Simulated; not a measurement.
# K on the B site in BN: how the atoms around it move

K on the B site in BN, a crystal with space group P6₃mc: charge state +1, in a supercell of 128 atoms whose total spin moment was set to 1 μB. The atoms were relaxed with r²SCAN.

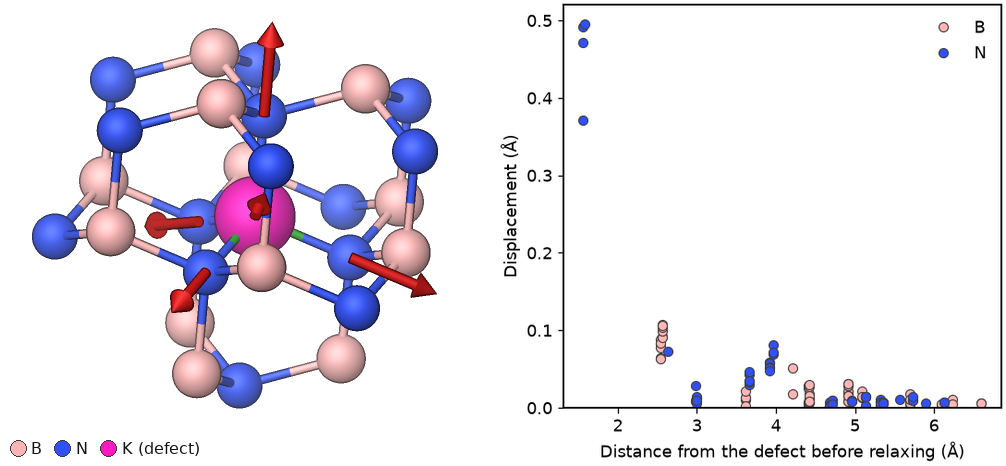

Left: the surroundings of the defect before relaxing, with arrows 3 times as long as the displacements. Right: how far each other atom moves.

The nearest neighbours of the K atom are four N. Their distance from it grows from 1.56 to 2.03 Å on average. They don't all do so alike: afterwards they lie between 1.99 and 2.09 Å away. K itself leaves the site's centre by 0.17 Å. The largest displacement of another atom is 0.50 Å; beyond 4.9 Å, half the shortest distance between a defect and its periodic image, no atom moves by more than 0.04 Å.

The run (relaxation of atoms, r2SCAN, spin-polarised, KB63N64, 128 atoms, charge +1, k-mesh 1×1×1, cutoff 500 eV) took 15 min on 4 threads of Arm Neoverse V1, shared host.
